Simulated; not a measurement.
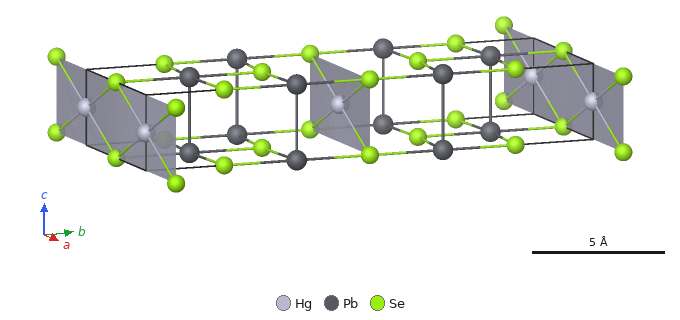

**Figure 1.** The structure as given in the input (polyhedral view of the cell 2 times as large as that of the calculation, set on its symmetry axes, seen slightly off an axis; polyhedra are completed across the faces of the cell). An atom can appear more than once, as a periodic image.

# Run report: HgPb$_{2}$Se$_{3}$, single-point calculation

- system: HgPb$_{2}$Se$_{3}$ (Cmmm, 6 atoms in the cell)
- method: DFT, r2SCAN+rVV10, plane waves, PAW, no spin polarisation

The structure was built on a prototype by a generator; it need not be a known phase. The geometry comes from this level: r2scan-rvv10. Figures and captions count atoms from 1; the log counts them from 0 in places.

Input:
```yaml
crystal:
  lattice:
    - [3.0242838532, -9.1740300824, 0.0]
    - [3.0242838532, 9.1740300824, 0.0]
    - [0.0, 0.0, 2.9268206561]
  atoms:
    - { symbol: Hg, position: [0.0, 0.0, 0.5] }
    - { symbol: Pb, position: [0.6634677581, 0.3365322419, 0.0] }
    - { symbol: Pb, position: [0.3365322419, 0.6634677581, 0.0] }
    - { symbol: Se, position: [0.1741783702, 0.8258216298, 0.0] }
    - { symbol: Se, position: [0.8258216298, 0.1741783702, 0.0] }
    - { symbol: Se, position: [0.5, 0.5, 0.0] }
kpoints:
  mp_grid: { grid: [6, 6, 10] }
  band_path:
    path:
      - [0.0, 0.0, 0.0]
      - [-0.5, 0.5, 0.0]
      - [-0.2771684455, 0.7228315545, 0.0]
      - [0.2771684455, 0.2771684455, 0.0]
      - [0.0, 0.0, 0.5]
      - [0.2771684455, 0.2771684455, 0.5]
      - [-0.2771684455, 0.7228315545, 0.5]
      - [-0.5, 0.5, 0.5]
      - [0.0, 0.5, 0.0]
    npoints: 1
hamiltonian:
  xc: r2scan
  dispersion: rvv10
scf:
  occupations: { method: fermi_dirac, width: 0.03 }
  n_extra_bands: 5
output:
  forces: true
  stress: true
  eigenvalues: true
  write_density: true
  write_potential: true
  elf: true
  volumetric_format: npy
```

Hardware: 2 threads of Intel Xeon (Sapphire Rapids), 32 GiB of memory available, shared host.

Command:
```bash
dft run input.yaml --threads 2 --pin off --max-ram 2211MiB --backend cpu --events-out ev --progress --plain --runs-dir out
```

What the program printed:
```
scf.n_extra_bands = 5 over 48 filled bands (N_el = 96.0): the run solves 53 bands
Engine: dft, x86_64-unknown-linux-gnu
Pseudopotentials: kind: paw
Pseudopotential: Hg, paw, valence charge 20, recommended cutoff 500 eV (meta_gga), Hg.paw
Pseudopotential: Pb, paw, valence charge 14, recommended cutoff 500 eV (meta_gga), Pb.paw
Pseudopotential: Se, paw, valence charge 16, recommended cutoff 500 eV (meta_gga), Se.paw
Functional definition: r2SCAN+rVV10
  parameter k0 = 0.174
  parameter k1 = 0.065
  parameter a1 = 4.9479
  exchange = r2scan_x(k0 = k0, k1 = k1, a1 = a1)
  correlation = r2scan_c + rvv10(11.95, 0.0093)
Crystal: 6 atoms, lattice volume = 162.409 Å³
Basis set: ecut = 500 eV, 4161 PW (Γ), exchange–correlation on 320×320×96 points (64 copies of the dense FFT grid, shifted against one another)
Bands: 53, of which v1, the nominal top of the filled ones, is band 48 counted from 1 (47 counted from 0)
Symmetry: 8 space group operations
Space group: Cmmm (ITA 65), of the structure as read, at distance tolerance 5.5e-5 Å
k-points: 78 of 360
Non-local potential: Hg, projectors of the file, l = 0: 3, l = 1: 2, l = 2: 2, l = 3: 1
Non-local potential: Pb, projectors of the file, l = 0: 2, l = 1: 2, l = 2: 2, l = 3: 2
Non-local potential: Se, projectors of the file, l = 0: 2, l = 1: 2, l = 2: 3, l = 3: 1
PAW form: soft (Blöchl's): semilocal exchange-correlation on the pseudo side does not see the compensation charge
rVV10 density: all electrons in the spheres
PAW frozen core: Hg, regenerated for the run's functional (the file was generated under x = pbe(κ = 0.804, μ = 0.2195149727645171), c = pbe(β = 0.06672455060314922))
PAW frozen core: Pb, regenerated for the run's functional (the file was generated under x = pbe(κ = 0.804, μ = 0.2195149727645171), c = pbe(β = 0.06672455060314922))
PAW frozen core: Se, regenerated for the run's functional (the file was generated under x = pbe(κ = 0.804, μ = 0.2195149727645171), c = pbe(β = 0.06672455060314922))
PAW one-centre angular grid: Hg, 590 points (default); XC on 160 Gauss nodes
PAW one-centre angular grid: Pb, 590 points (default); XC on 160 Gauss nodes
PAW one-centre angular grid: Se, 590 points (default); XC on 160 Gauss nodes
Initial density: superposition of atomic densities (neutral atoms: chi_scale 0, normalization atom), corrected by the library's trained network
Initial wavefunctions: pseudopotential atomic-orbital guess
Functional: x = r2scan, c = r2scan + rvv10(b = 11.95, C = 0.0093); τ floored in thin density (d = 2e-4 eV/Å³)
SCF iter   1: F=—  HF=-54090.911272 eV  |F-HF|=—  |Δ(HF+E_count)|=         —  Δρ=7.24e-3  dr2=8.59e-2  dr2_τ=1.58e-2  ethr=1.77e-3  ⟨swp⟩=6.7  Hψ=15383  notcnv=0
preconditioner: auto → LDOS  [metal: Δε(μ)=0.014 eV  Ē_g=12.300 eV  σ=0.030 eV  W_gap=0.12  n_scr=42 (ndim 8)  ℏωp=22.2 eV  f_vac=0.013  D(μ)=2.10/eV (n_scr^D=12)  β→1.0]
SCF iter   2: F=—  HF=-54090.932655 eV  |F-HF|=—  |Δ(HF+E_count)|=   2.14e-2  Δρ=3.20e-3  dr2=1.91e-2  dr2_τ=1.01e-3  ethr=8.95e-5  ⟨swp⟩=3.2  Hψ=9040  notcnv=0  defer=45
SCF iter   3: F=—  HF=-54090.924667 eV  |F-HF|=—  |Δ(HF+E_count)|=   7.99e-3  Δρ=1.05e-3  dr2=2.77e-3  dr2_τ=1.77e-4  ethr=1.99e-5  ⟨swp⟩=2.2  Hψ=8113  notcnv=0  defer=45
SCF iter   4: F=—  HF=-54090.923865 eV  |F-HF|=—  |Δ(HF+E_count)|=   8.01e-4  Δρ=3.11e-4  dr2=3.31e-4  dr2_τ=1.38e-5  ethr=2.89e-6  ⟨swp⟩=2.0  Hψ=7288  notcnv=0  defer=45
SCF iter   5: F=—  HF=-54090.923804 eV  |F-HF|=—  |Δ(HF+E_count)|=   6.14e-5  Δρ=1.21e-4  dr2=6.16e-5  dr2_τ=1.89e-6  ethr=3.45e-7  ⟨swp⟩=2.0  Hψ=6351  notcnv=0  defer=45
SCF iter   6: F=—  HF=-54090.923818 eV  |F-HF|=—  |Δ(HF+E_count)|=   1.42e-5  Δρ=3.63e-5  dr2=3.48e-6  dr2_τ=1.61e-7  ethr=6.42e-8  ⟨swp⟩=2.0  Hψ=6352  notcnv=0  defer=45
SCF iter   7: F=—  HF=-54090.923818 eV  |F-HF|=—  |Δ(HF+E_count)|=   2.06e-9  Δρ=1.11e-5  dr2=3.24e-7  dr2_τ=2.02e-8  ethr=3.62e-9  ⟨swp⟩=2.0  Hψ=6265  notcnv=0  defer=45
SCF iter   8: F=-54090.923818 eV  HF=-54090.923818 eV  |F-HF|=5.43e-9  |Δ(HF+E_count)|=   2.04e-8  Δρ=2.78e-6  dr2=1.93e-8  dr2_τ=9.81e-10  ethr=1.04e-10  ⟨swp⟩=11.3  Hψ=29780  notcnv=0
SCF 1 converged in 8 iterations: F = -54090.923818 eV  dr2 = 1.93e-8
  greatest PAW one-centre occupation: 1.001 electrons in one spin orbital (limit 2), on the Hg atom at site 0 (counted from 0), in its partial waves of l = 0
```

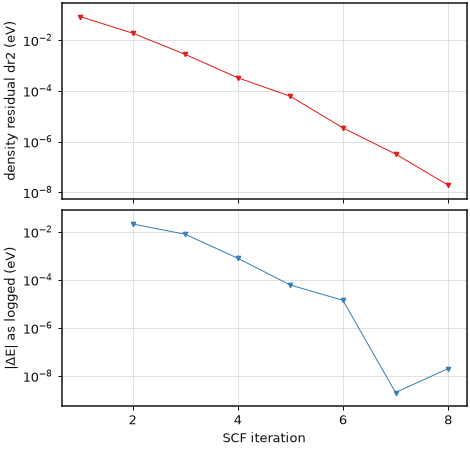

**Figure 2.** Convergence of the self-consistent field: density residual dr2 and size of the energy change against the SCF iteration. The residual falls at every step.

```
NSCF: frozen V_eff on 9 k-points
SCF converged after 8 iterations
Free energy (F): -54090.923818 eV
Harris-Foulkes:  -54090.923818 eV  (|F-HF|=5.43e-9)
Internal energy: -54090.917522 eV  (E = F + TS)
E sigma→0 (E₀):  -54090.920670 eV
Entropy (-TS):   -0.006296 eV (-1.049 meV/atom)
Fermi energy:    9.383299 eV
--- Per-component energies (eV) ---
  E_band       = -1739.921159
  E_kinetic    = 1533.511779
  E_local      = -12234.935216  (includes V_loc(G=0)·N_el)
  E_nonlocal   = -1007.061731
  E_hartree    = 5668.291369
  E_xc         = -902.845831
  E_vxc        = -890.910603  (∫ρ·V_xc dr)
  E_paw        = -36617.804351  (= ΣΔE_a)
  E_vpaw       = -533.735345  (= ΣTr[D̂ρ^β])
  E_aug_tail   = -0.000253  (compensation charges beyond the density's cutoff)
  E_vtau       = 56.624832  (kinetic-family band-sum trace: ∫τ·v_τ [+ j·A + Jᵃ·Aᵃ] dr)
  E_ewald      = -10526.561054
  E_core_change = -3.512234  (= ΣΔE_core)
  E_smearing   = -0.006296  (= −TS)
  E_closure    = 0.000000  (closes the sum)
  Σ components = -54090.923818   (vs F -54090.923818, Δ=0.00e0)
--- Forces (eV/Å), atoms counted from 1 ---
  atom   1  Hg     0.00000000     0.00000000     0.00000000
  atom   2  Pb     0.00000000    -0.12331447     0.00000000
  atom   3  Pb    -0.00000000     0.12331447    -0.00000000
  atom   4  Se     0.00000000    -0.01625130     0.00000000
  atom   5  Se    -0.00000000     0.01625130    -0.00000000
  atom   6  Se    -0.00000000     0.00000000     0.00000000
  max |Σ_I F_I| component: 8.67e-19 eV/Å
--- Stress (GPa, compression-positive) ---
       -2.506296      -0.000000       0.000000
       -0.000000      -1.610018       0.000000
        0.000000       0.000000       2.501556
  P = ⅓ Tr σ = -0.5383 GPa (-5.383 kbar)
--- Band table (eV; the first three rows and the last of 78) ---
  k-point 0: bands = ["-107.3094", "-55.1759", "-55.1335", "-55.1145", "-38.9759", "-38.9490", "-38.9365", "-38.9365", "-38.9330", "-38.9100", "-38.9100", "-38.8884", "-38.8884", "-38.8799", "-38.8787", "-38.8341", "-38.8340", "-38.8328", "-38.8326", "-8.8081", "-8.7955", "-8.2414", "-8.1753", "-8.1416", "-8.1142", "-7.9002", "-7.8984", "-7.8784", "-7.8761", "-4.9825", "-4.3001", "-4.1320", "-0.6104", "0.4116", "1.4542", "2.8333", "2.8684", "3.4031", "3.4173", "4.3835", "4.5603", "5.0756", "5.7351", "6.3997", "6.6565", "7.0472", "12.0891", "12.2245", "12.3501", "12.3861", "12.5167", "13.4443", "13.4763"]
  k-point 1: bands = ["-107.3092", "-55.1828", "-55.1329", "-55.1140", "-38.9741", "-38.9494", "-38.9347", "-38.9347", "-38.9334", "-38.9105", "-38.9104", "-38.8889", "-38.8888", "-38.8798", "-38.8786", "-38.8340", "-38.8340", "-38.8328", "-38.8326", "-8.6997", "-8.6850", "-8.2324", "-8.1689", "-8.1363", "-8.1094", "-7.9452", "-7.9429", "-7.9238", "-7.9206", "-4.8368", "-4.1661", "-4.0026", "-0.4376", "0.5781", "1.6761", "2.8558", "2.8905", "3.2617", "3.2800", "4.5326", "4.6809", "5.2591", "5.8821", "6.5900", "6.7783", "7.2144", "10.9016", "11.2236", "11.2413", "12.4083", "12.7128", "13.6272", "13.6386"]
  k-point 2: bands = ["-107.3086", "-55.2008", "-55.1315", "-55.1126", "-38.9695", "-38.9507", "-38.9347", "-38.9301", "-38.9301", "-38.9117", "-38.9117", "-38.8901", "-38.8901", "-38.8796", "-38.8785", "-38.8338", "-38.8338", "-38.8327", "-38.8325", "-8.4157", "-8.3945", "-8.2088", "-8.1522", "-8.1224", "-8.0967", "-8.0606", "-8.0571", "-8.0399", "-8.0351", "-4.4131", "-3.7824", "-3.6302", "0.0960", "1.0888", "2.2635", "2.9120", "2.9196", "2.9400", "2.9858", "4.9565", "5.0585", "5.7370", "6.2933", "7.1004", "7.1094", "7.6650", "8.7266", "9.1014", "9.1406", "12.8761", "13.1190", "14.1064", "14.1273"]
  k-point 77: bands = ["-107.3071", "-55.2478", "-55.1278", "-55.1089", "-38.9574", "-38.9539", "-38.9378", "-38.9181", "-38.9180", "-38.9149", "-38.9149", "-38.8933", "-38.8933", "-38.8792", "-38.8783", "-38.8333", "-38.8333", "-38.8324", "-38.8322", "-8.3487", "-8.3429", "-8.3276", "-8.3217", "-8.1597", "-8.1035", "-8.0861", "-8.0629", "-7.6720", "-7.6338", "-2.7341", "-2.5393", "-2.1378", "2.2285", "2.3165", "2.8805", "3.0490", "3.3514", "3.5571", "3.6578", "4.1386", "4.8163", "5.2008", "6.4320", "6.7857", "7.3095", "7.3275", "7.6583", "8.5781", "8.8424", "9.5133", "10.2542", "11.5862", "13.2549"]
```

File rho_z.tsv:
```
# z_ang	rho[e/angstrom^3]
# format = dft-planar-average/11
# lattice	3.024283853	-9.174030082	0.000000000
# lattice	3.024283853	9.174030082	0.000000000
# lattice	0.000000000	0.000000000	2.926820656
# sites	6
# site	80	0.000000000	0.000000000	1.463410328
# site	82	3.024283853	-2.999316261	0.000000000
# site	82	3.024283853	2.999316261	0.000000000
# site	34	3.024283853	5.978194867	0.000000000
# site	34	3.024283853	-5.978194867	0.000000000
# site	34	3.024283853	0.000000000	0.000000000
0.000000	1.488463e0
0.121951	1.364407e0
0.243902	1.073405e0
0.365853	7.678571e-1
0.487803	5.376010e-1
0.609754	3.934710e-1
0.731705	3.183856e-1
0.853656	2.942202e-1
0.975607	3.035514e-1
1.097558	3.319931e-1
1.219509	3.667652e-1
1.341459	3.946630e-1
1.463410	4.053450e-1
1.585361	3.946630e-1
1.707312	3.667652e-1
1.829263	3.319931e-1
1.951214	3.035514e-1
2.073165	2.942202e-1
2.195115	3.183856e-1
2.317066	3.934710e-1
2.439017	5.376010e-1
2.560968	7.678571e-1
2.682919	1.073405e0
2.804870	1.364407e0
```

File v_z.tsv:
```
# z_ang	v_es[eV]	v_tot[eV]
# format = dft-planar-average/11
# xc	r2scan
# density_cutoff_ev	2500
# datasets	Hg=:simpson_from_first_knot:soft:shift=0	Pb=:simpson_from_first_knot:soft:shift=0	Se=:simpson_from_first_knot:soft:shift=0
# lattice	3.024283853	-9.174030082	0.000000000
# lattice	3.024283853	9.174030082	0.000000000
# lattice	0.000000000	0.000000000	2.926820656
# sites	6
# site	80	0.000000000	0.000000000	1.463410328
# site	82	3.024283853	-2.999316261	0.000000000
# site	82	3.024283853	2.999316261	0.000000000
# site	34	3.024283853	5.978194867	0.000000000
# site	34	3.024283853	-5.978194867	0.000000000
# site	34	3.024283853	0.000000000	0.000000000
0.000000	3.284171e0	-9.434475e0
0.121951	3.318356e0	-9.336233e0
0.243902	3.442747e0	-8.946676e0
0.365853	3.715717e0	-8.243922e0
0.487803	4.206022e0	-7.218114e0
0.609754	4.987072e0	-5.872566e0
0.731705	6.104642e0	-4.174200e0
0.853656	7.410661e0	-2.332070e0
0.975607	8.533670e0	-7.127202e-1
1.097558	9.210102e0	3.573777e-1
1.219509	9.547747e0	9.397938e-1
1.341459	9.731352e0	1.302347e0
1.463410	9.792825e0	1.408305e0
1.585361	9.731352e0	1.302347e0
1.707312	9.547747e0	9.397938e-1
1.829263	9.210102e0	3.573777e-1
1.951214	8.533670e0	-7.127202e-1
2.073165	7.410661e0	-2.332070e0
2.195115	6.104642e0	-4.174200e0
2.317066	4.987072e0	-5.872566e0
2.439017	4.206022e0	-7.218114e0
2.560968	3.715717e0	-8.243922e0
2.682919	3.442747e0	-8.946676e0
2.804870	3.318356e0	-9.336233e0
```

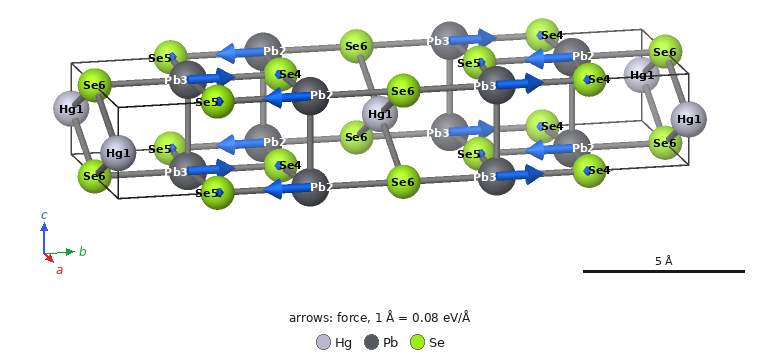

**Figure 3.** Forces on the atoms as blue arrows (ball-and-stick view of the cell 2 times as large as that of the calculation, set on its symmetry axes, seen slightly off an axis; atoms are numbered from 1 in the order of the input). The largest act on Pb2, Pb3 (0.12 eV/Å). The geometry is not a stationary point of this energy.

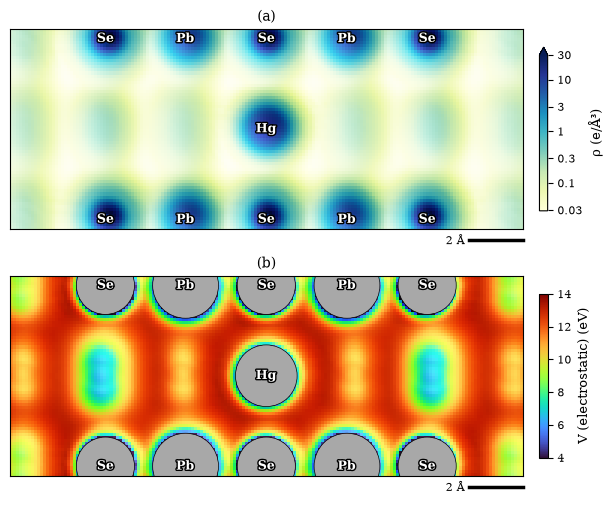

**Figure 4.** (a) valence pseudo-density; (b) electrostatic potential (local pseudopotential plus Hartree) felt by an electron on the (101) plane of the conventional cell. Grey discs, where drawn, cover atomic cores. Atoms in the plane: Hg, Pb and Se. Pb–Se (2.98 Å): the density is about 0.26 e/Å³ at the midpoint. Hg–Se (3.36 Å): ρ is about 0.12 e/Å³ halfway. Away from the nuclei the density in this plane falls to 0.03 e/Å³ at its lowest. Outside the cores the potential energy rises away from the atoms and is highest about 1.9 Å from the nearest atoms; outside the discs it spans about 9 eV, and its zero is arbitrary. Core electrons are frozen (PAW), so the fields are smoothed inside the atomic spheres.

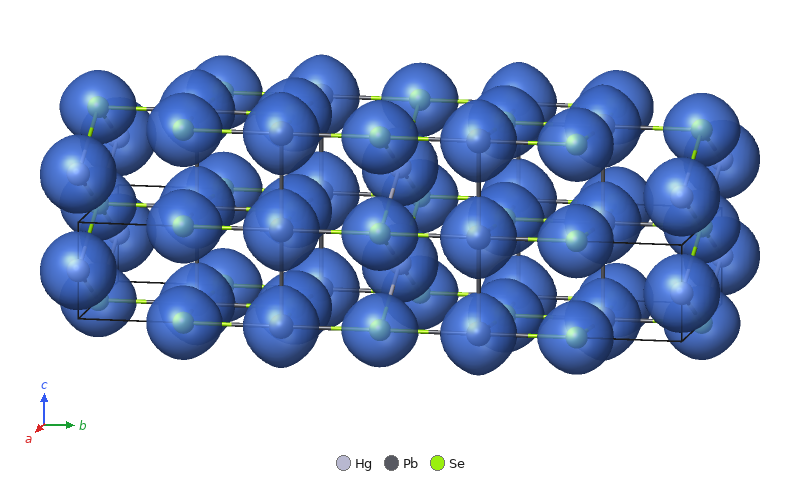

**Figure 5.** Isosurface of the valence electron density at 0.4 e/Å³ (blue), seen slightly off an axis. Sticks mark near contacts. The outline is the cell set on symmetry axes. At this value the density breaks into separate islands; it holds about 80 % of the electrons treated as valence (semicore included). It is pinched off along the Pb–Pb (2.93 Å), Pb–Se (2.98 Å), Hg–Se (3.36 Å) and Pb–Se (3.03 Å) contacts. On the grid the lowest density along these lines, outside the cores, is 0.33 e/Å³ (Pb–Pb, 2.93 Å), 0.25 e/Å³ (Pb–Se, 2.98 Å), 0.12 e/Å³ (Hg–Se, 3.36 Å) and 0.22 e/Å³ (Pb–Se, 3.03 Å).

Summary:

| quantity | value |
| --- | --- |
| outcome | converged |
| space group (tolerance 0.01 Å) | Cmmm (65) |
| electrons treated | 96 |
| free energy | −54090.9238 eV |
| Fermi energy | 9.383 eV |
| band gap | none (metallic) |
| pressure | −0.54 GPa |
| largest force (length of the vector) | 0.123 eV/Å |
| wall time | 49 s (CPU time 96 s) |
| peak memory | 1.6 GiB |

Notes:

Spin–orbit coupling is left out, which matters for Hg and Pb.
